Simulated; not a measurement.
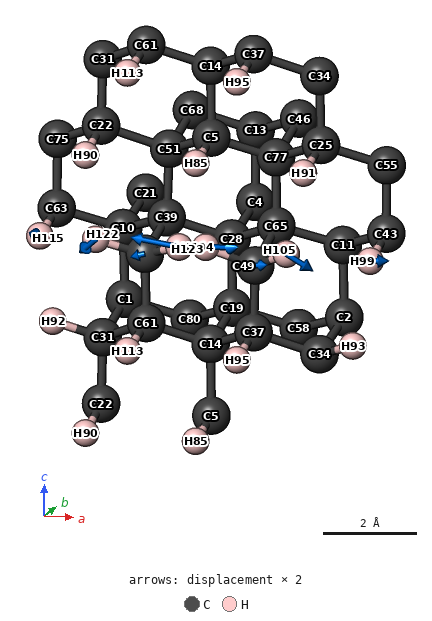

This is a relaxation of a wire of composition C84H46. The starting structure is drawn; blue arrows show the displacements, magnified 2 times.

Style: ball-and-stick. Shown: the atoms within 5.0 Å of the atom that moves most (axes of the cell of the calculation, with the vacuum cut short (origin shifted)), slightly off an axis.

Computed with an electronic-structure code, DFT, PBEsol, PAW, plane waves. Set-up: plane-wave cutoff 420 eV; k-point mesh 1 × 1 × 3; no spin polarisation; atoms relaxed in a fixed cell; force threshold 0.03 eV/Å; at most 80 steps.

Which element moves most?

Hydrogen: up to 0.54 Å, against 0.19 Å for carbon.

What happened in the run?

The energy falls by 11.290 eV per cell of the calculation in 5 geometry steps. Largest force component: 13 eV/Å at the start, 0.0025 eV/Å at the end. An H atom moves most relative to the structure's centre: 0.54 Å. By element the largest moves are H 0.54 Å, C 0.19 Å. The cell stays as it was. Among the contacts that change: H–H 0.606 → 1.557 Å, C–H 1.204 → 1.090 Å, C–H 1.181 → 1.090 Å, C–C 1.607 → 1.529 Å. Near contacts open, among them: H–H (0.61 → 1.56 Å). Among the angles between lasting bonds that change: C–C–H 106.1° → 113.9°, H–C–H 110.3° → 103.2°, C–C–H 113.7° → 106.8°. Cost: 13 s on 1 × NVIDIA GB200 with 8 threads of Arm Neoverse-V2, peak memory 2.5 GiB.
